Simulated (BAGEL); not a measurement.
**SiH (SMILES [SiH]) at NEVPT2(5,5)/def2-TZVPPD (density fitting with cc-pvqz-jkfit)**

What is the vertical doublet–quartet gap of SiH at NEVPT2(5,5)/def2-TZVPPD (density fitting with cc-pvqz-jkfit)? 

The results are computed with BAGEL 1.2.2.

9 further runs of the same task are left out: 2 that didn't finish, 7 set aside as unsound or not needed.

## 1. The molecule

The species is SiH (2 atoms), meant as a doublet with charge 0. SMILES: `[SiH]`. The shape is that of a PBE0-D4/def2-TZVP optimisation.

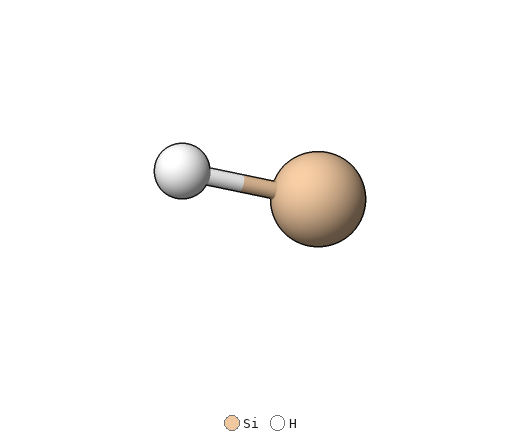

The structure, seen from a chosen angle (silicon light orange, hydrogen white).

## 2. The energy at NEVPT2(5,5)/def2-TZVPPD (density fitting with cc-pvqz-jkfit)

Contents of job.json:

```json
{ "bagel": [

{
  "title": "molecule",
  "basis": "def2-tzvppd.json",
  "df_basis": "cc-pvqz-jkfit",
  "angstrom": "true",
  "geometry": [
    { "atom": "Si", "xyz": [       0.000000,       0.000000,      -0.007580 ] },
    { "atom": "H", "xyz": [       0.000000,       0.000000,       1.524140 ] }
  ]
},

{ "title": "hf", "charge": 1 },

{ "title": "casscf", "nstate": 1, "nact": 5, "nclosed": 5, "nspin": 1, "maxiter": 200, "natocc": "true" },

{ "title": "nevpt2", "nstate": 1, "nact": 5, "nclosed": 5, "nspin": 1, "maxiter": 200, "natocc": "true", "ncore": 5 }

]}
```

The basis set def2-TZVPPD is read from a file made from the Basis Set Exchange's data (not shown).

The run is started by

```sh
BAGEL_NUM_THREADS=1 BAGEL job.json > job.out
```

The program printed:

```text
* using 1 threads per process

  ===============================================================
  ===============================================================

  *** Geometry ***

  { "atom" : "Si", "xyz" : [      0.000000,      0.000000,     -0.014324 ] },
  { "atom" : "H", "xyz" : [      0.000000,      0.000000,      2.880207 ] },

  Number of auxiliary basis functions:      199

  Since a DF basis is specified, we compute 2- and 3-index integrals:
    o Being stored without compression. Storage requirement is 0.007 GB

  Number of basis functions:       65
  Number of electrons      :       15

    * METHOD: MOLECULE                             0.03

  *** RHF ***

  === Nuclear Repulsion ===
     4.8367070675

      * DIIS with orbital gradients will be used.

  === RHF iteration (def2-tzvppd.json) ===
      0       -289.12471825          0.00998836           0.00
      1       -289.15707257          0.00240847           0.00
      2       -289.15908626          0.00049195           0.00
      3       -289.15917117          0.00008773           0.00
      4       -289.15917583          0.00001507           0.00
      5       -289.15917598          0.00000188           0.00
      6       -289.15917598          0.00000039           0.00
      7       -289.15917598          0.00000005           0.00
      8       -289.15917598          0.00000000           0.00
    * SCF iteration converged.

    * Permanent dipole moment:
           (    0.000000,     0.000000,    -0.108022) a.u.

    * METHOD: HF                                   0.07

  ---------------------------
      CASSCF calculation
  ---------------------------

    * nstate   :      1
    * nclosed  :      5
    * nact     :      5
    * nvirt    :     55
  === CASSCF iteration (def2-tzvppd.json) ===

    * Using the second-order algorithm

      0  0      -289.42717029     1.13e-02      0.00

      1  0      -289.44793445     1.03e-03      0.04

      2  0      -289.45995277     1.87e-03      0.03

      3  0      -289.46325279     6.25e-04      0.03

      4  0      -289.46346891     1.67e-04      0.03

      5  0      -289.46352441     6.37e-05      0.03

      6  0      -289.46354063     3.98e-05      0.03

      7  0      -289.46354530     2.47e-05      0.03

      8  0      -289.46354662     1.43e-05      0.03

      9  0      -289.46354699     7.89e-06      0.03

     10  0      -289.46354709     4.25e-06      0.05

     11  0      -289.46354712     2.26e-06      0.04

     12  0      -289.46354713     1.19e-06      0.04

     13  0      -289.46354713     6.28e-07      0.03

     14  0      -289.46354713     3.30e-07      0.03

     15  0      -289.46354713     1.73e-07      0.03

     16  0      -289.46354713     9.05e-08      0.03

     17  0      -289.46354713     4.74e-08      0.03

     18  0      -289.46354713     2.48e-08      0.03

     19  0      -289.46354713     1.30e-08      0.03

     20  0      -289.46354713     6.80e-09      0.03

    * Second-order optimization converged. *

     guess   0:   closed 11...                open ..1..

  === FCI iteration ===

      0  0      -289.42827346     1.73e-02      0.00
      1  0      -289.46190465     4.50e-03      0.00
      2  0      -289.46350849     6.27e-04      0.00
      3  0      -289.46354514     1.36e-04      0.00
      4  0      -289.46354708     2.26e-05      0.00
      5  0      -289.46354713     5.00e-06      0.00
      6  0      -289.46354713     7.30e-07      0.00
      7  0      -289.46354713     5.90e-08      0.00
      8  0      -289.46354713     9.89e-09      0.00
      9  0      -289.46354713     1.72e-09      0.00
     10  0      -289.46354713     3.18e-10      0.00
     11  0 *    -289.46354713     2.74e-11      0.00

     * ci vector, state   0, <S^2> = 0.7500
       22a..    -0.9755785765
       2.a2.    -0.1810338624
       .2a.2    -0.0833410296

    * METHOD: CASSCF                               0.70

    * freezing 5 orbitals

  === DF-NEVPT2 calculation ===

    * 3-index integral transformation done
    * assembly done

      NEVPT2 correlation energy:   -0.0563574795      0.01

          (+0)      0.0000000000
          (+0)'     0.0000000000
          (+1)      0.0000000000
          (+1)'     0.0000000000
          (+2)      0.0000000000
          (-1)      0.0000000000
          (-1)'    -0.0244650276
          (-2)     -0.0318924519

      NEVPT2 total energy:       -289.5199046117

    * METHOD: NEVPT2                               0.05

  ===============================================================
```

Run time: 1 s. Hardware: 1 thread of Arm Neoverse V2, shared host.

## 3. The quartet at the same level

Contents of job.json:

```json
{ "bagel": [

{
  "title": "molecule",
  "basis": "def2-tzvppd.json",
  "df_basis": "cc-pvqz-jkfit",
  "angstrom": true,
  "geometry": [
    { "atom": "Si", "xyz": [    0.000000,    0.000000,   -0.007580 ] },
    { "atom": "H", "xyz": [    0.000000,    0.000000,    1.524140 ] }
  ]
},
{ "title": "hf", "charge": 1 },
{ "title": "casscf", "nstate": 1, "nact": 5, "nclosed": 5, "nspin": 3, "maxiter": 200, "natocc": true },
{ "title": "nevpt2", "nstate": 1, "nact": 5, "nclosed": 5, "nspin": 3, "maxiter": 200, "natocc": true, "ncore": 5 }

]}
```

The basis set def2-TZVPPD is read from a file made from the Basis Set Exchange's data (not shown).

The run is started by

```sh
BAGEL_NUM_THREADS=1 BAGEL job.json > job.out
```

The program printed:

```text
* using 1 threads per process

  ===============================================================
  ===============================================================

  *** Geometry ***

  { "atom" : "Si", "xyz" : [      0.000000,      0.000000,     -0.014324 ] },
  { "atom" : "H", "xyz" : [      0.000000,      0.000000,      2.880207 ] },

  Number of auxiliary basis functions:      199

  Since a DF basis is specified, we compute 2- and 3-index integrals:
    o Being stored without compression. Storage requirement is 0.007 GB

  Number of basis functions:       65
  Number of electrons      :       15

    * METHOD: MOLECULE                             0.03

  *** RHF ***

  === Nuclear Repulsion ===
     4.8367070675

      * DIIS with orbital gradients will be used.

  === RHF iteration (def2-tzvppd.json) ===
      0       -289.12471825          0.00998836           0.00
      1       -289.15707257          0.00240847           0.00
      2       -289.15908626          0.00049195           0.00
      3       -289.15917117          0.00008773           0.00
      4       -289.15917583          0.00001507           0.00
      5       -289.15917598          0.00000188           0.00
      6       -289.15917598          0.00000039           0.00
      7       -289.15917598          0.00000005           0.00
      8       -289.15917598          0.00000000           0.00
    * SCF iteration converged.

    * Permanent dipole moment:
           (    0.000000,     0.000000,    -0.108022) a.u.

    * METHOD: HF                                   0.07

  ---------------------------
      CASSCF calculation
  ---------------------------

    * nstate   :      1
    * nclosed  :      5
    * nact     :      5
    * nvirt    :     55
  === CASSCF iteration (def2-tzvppd.json) ===

    * Using the second-order algorithm

      0  0      -289.38163959     1.31e-02      0.00

      1  0      -289.39715771     1.01e-03      0.03

      2  0      -289.41191299     1.83e-03      0.03

      3  0      -289.41414525     2.52e-04      0.03

      4  0      -289.41418454     1.12e-04      0.03

      5  0      -289.41418946     4.79e-05      0.03

      6  0      -289.41419023     1.98e-05      0.03

      7  0      -289.41419035     8.07e-06      0.03

      8  0      -289.41419037     3.26e-06      0.03

      9  0      -289.41419037     1.31e-06      0.03

     10  0      -289.41419037     5.29e-07      0.03

     11  0      -289.41419037     2.13e-07      0.03

     12  0      -289.41419037     8.55e-08      0.03

     13  0      -289.41419037     3.44e-08      0.03

     14  0      -289.41419037     1.38e-08      0.03

     15  0      -289.41419037     5.53e-09      0.03

    * Second-order optimization converged. *

     guess   0:   closed 1....                open .111.

  === FCI iteration ===

      0  0      -289.39584474     2.76e-02      0.00
      1  0      -289.41362291     4.58e-03      0.00
      2  0      -289.41418018     5.39e-04      0.00
      3  0      -289.41418942     1.34e-04      0.00
      4  0      -289.41419033     3.90e-05      0.00
      5  0      -289.41419037     4.12e-06      0.00
      6  0      -289.41419037     7.77e-07      0.00
      7  0      -289.41419037     1.38e-08      0.00
      8  0 *    -289.41419037     3.12e-15      0.00

     * ci vector, state   0, <S^2> = 3.7500
       2aaa.     0.9907136256
       .aaa2     0.0777274142
       abaaa    -0.0757107879
       .2aaa    -0.0567598578

    * METHOD: CASSCF                               0.51

    * freezing 5 orbitals

  === DF-NEVPT2 calculation ===

    * 3-index integral transformation done
    * assembly done

      NEVPT2 correlation energy:   -0.0464243407      0.01

          (+0)      0.0000000000
          (+0)'     0.0000000000
          (+1)      0.0000000000
          (+1)'     0.0000000000
          (+2)      0.0000000000
          (-1)      0.0000000000
          (-1)'    -0.0179799524
          (-2)     -0.0284443883

      NEVPT2 total energy:       -289.4606147136

    * METHOD: NEVPT2                               0.05

  ===============================================================
```

It took 0.8 s on 1 thread of Arm Neoverse V2, shared host.

## 4. Results

Level: NEVPT2(5,5)/def2-TZVPPD (density fitting with cc-pvqz-jkfit), 5 core orbitals frozen.

| quantity | value |
| --- | --- |
| doublet: total energy | -289.51990 Eh |
| quartet: total energy | -289.46061 Eh |
| vertical energy of the quartet above the doublet | 1.613 eV |

At this shape the quartet lies 1.61 eV (156 kJ/mol) above the doublet.
